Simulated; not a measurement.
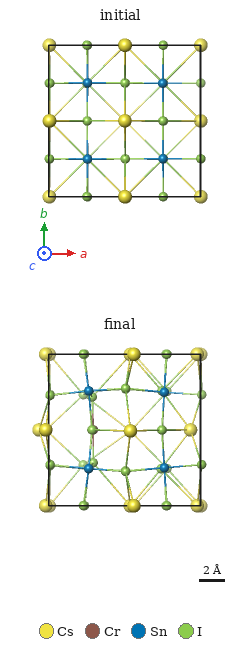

The structure of a defect cell of composition Cs₇CrSn₈I₂₄ (cell charge +2) before (top) and after (bottom) a relaxation, at one scale.

Style: ball-and-stick. Shown: the cell of the calculation (origin shifted), along the c axis.

The calculation used DFT, PBEsol, PAW, plane waves.

The input:
```yaml
crystal:
  lattice:
    - [12.314462, 0.000000, 0.000000]
    - [0.000000, 12.314462, 0.000000]
    - [0.000000, 0.000000, 12.314462]
  atoms:
    - { symbol: Cs, position: [0.999922, 0.000352, 0.002030] }
    - { symbol: Cs, position: [0.999130, 0.999425, 0.499327] }
    - { symbol: Cs, position: [0.001359, 0.500525, 0.000853] }
    - { symbol: Cs, position: [0.999072, 0.499731, 0.498769] }
    - { symbol: Cs, position: [0.500102, 0.999340, 0.000003] }
    - { symbol: Cs, position: [0.496843, 0.000188, 0.500004] }
    - { symbol: Cs, position: [0.498085, 0.500783, 0.999778] }
    - { symbol: Cr, position: [0.496689, 0.499543, 0.497927], spin: 1 }
    - { symbol: Sn, position: [0.251518, 0.250814, 0.251732] }
    - { symbol: Sn, position: [0.251704, 0.247783, 0.750943] }
    - { symbol: Sn, position: [0.251312, 0.750147, 0.252254] }
    - { symbol: Sn, position: [0.251659, 0.751873, 0.752580] }
    - { symbol: Sn, position: [0.749968, 0.248380, 0.249827] }
    - { symbol: Sn, position: [0.749160, 0.250729, 0.748959] }
    - { symbol: Sn, position: [0.749473, 0.748572, 0.249961] }
    - { symbol: Sn, position: [0.747391, 0.748669, 0.749387] }
    - { symbol: I, position: [0.248733, 0.250337, 0.001684] }
    - { symbol: I, position: [0.250284, 0.250220, 0.500378] }
    - { symbol: I, position: [0.248255, 0.750730, 0.001181] }
    - { symbol: I, position: [0.246961, 0.747469, 0.497859] }
    - { symbol: I, position: [0.751806, 0.250679, 0.003267] }
    - { symbol: I, position: [0.750336, 0.251806, 0.499792] }
    - { symbol: I, position: [0.753446, 0.749682, 0.003661] }
    - { symbol: I, position: [0.749579, 0.750507, 0.499996] }
    - { symbol: I, position: [0.000272, 0.248500, 0.248334] }
    - { symbol: I, position: [0.998911, 0.250259, 0.747971] }
    - { symbol: I, position: [0.998665, 0.749590, 0.252433] }
    - { symbol: I, position: [0.002345, 0.749060, 0.751551] }
    - { symbol: I, position: [0.499268, 0.250313, 0.249902] }
    - { symbol: I, position: [0.500646, 0.249830, 0.751460] }
    - { symbol: I, position: [0.500204, 0.749933, 0.248968] }
    - { symbol: I, position: [0.497834, 0.751350, 0.751235] }
    - { symbol: I, position: [0.251249, 0.998882, 0.249550] }
    - { symbol: I, position: [0.246871, 0.000348, 0.747293] }
    - { symbol: I, position: [0.249785, 0.500129, 0.251427] }
    - { symbol: I, position: [0.249019, 0.499872, 0.747472] }
    - { symbol: I, position: [0.751028, 0.000115, 0.248927] }
    - { symbol: I, position: [0.750881, 0.999634, 0.751277] }
    - { symbol: I, position: [0.752414, 0.498928, 0.250357] }
    - { symbol: I, position: [0.748077, 0.500652, 0.750155] }
  symmetry: { detect: false }
kpoints:
  mp_grid: { grid: [1, 1, 1], shift: [0.25, 0.25, 0.25] }
hamiltonian:
  xc: pbesol
total_charge: 2
magnetization:
  spin_polarized: true
scf:
  occupations: { method: fermi_dirac, width: 0.01 }
relax:
  f_tol: 0.03
  max_steps: 80
  escape_saddle: false
  adjacent_minimum: "off"
output:
  forces: true
  eigenvalues: true
  populations: true
  charged_corrections: { epsilon: 30 }
```

Launched with:
```bash
dft run in.yaml --threads 8 --pin off --max-ram 118750MiB --runs-dir r --events-out ev --progress --plain --backend cuda --devices 0, --max-vram 170GiB
```

Q: Describe what moved and what it gained.

A: The atom that moves furthest is Cr8 (2.55 Å along −a). Largest moves by element: Cr 2.55 Å, Cs 0.83 Å, I 0.63 Å, Sn 0.16 Å. The cell stays as it was. Near-neighbour distances that change, for instance: Cr8–I20 4.333 → 2.673 Å, Cr8–I18 4.317 → 2.674 Å, Cr8–I35 4.296 → 2.676 Å, Cs5–I17 4.374 → 5.306 Å. New near contacts form, among them: Cr8–I18 (4.32 → 2.67 Å), Cr8–I20 (4.33 → 2.67 Å), Cr8–I35 (4.30 → 2.68 Å), Cr8–I36 (4.33 → 2.67 Å). Among the angles between lasting bonds that change: Cs4–I25–Sn9 89.3° → 110.7°, Sn9–I18–Sn10 179.3° → 158.2°, Cs4–I26–Sn10 90.8° → 111.9°. Over 22 geometry steps the energy falls by 3.615 eV per cell of the calculation. Largest force component: 0.13 eV/Å at the start, 0.014 eV/Å at the end. Cost: 38 s on 1 × NVIDIA GB200 with 8 threads of Arm Neoverse-V2, peak memory 2.8 GiB.

Limits of the set-up: the cell is charged, on a uniform background, and energies carry no finite-size correction.
